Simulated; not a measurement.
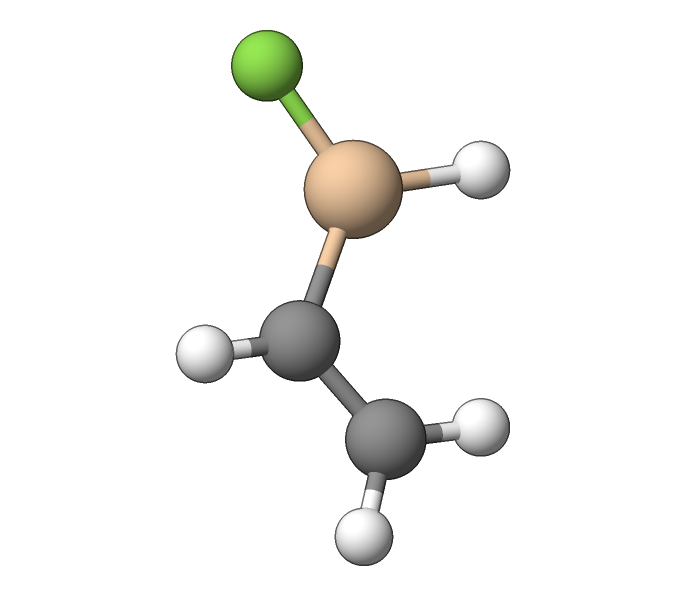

Simulated data, not a measurement (program: the program).

Ball-and-stick drawing of a structure. Colours: carbon grey, silicon light orange, fluorine green, hydrogen white.

State: charge +1, singlet.

What does the picture show?

It has 8 atoms: 2 carbon, 4 hydrogen, 1 fluorine and 1 silicon (C₂H₄FSi⁺). This geometry has Cs symmetry. All atoms lie on one plane. Coordination: 2 C trigonal planar; 1 Si trigonal planar.

Timing: the PBE0-D4/def2-TZVP run behind this (8 atoms in its input) took 18 s of wall time on 2 threads of AMD EPYC 7B13. The host was shared with other jobs. The program was a development build.
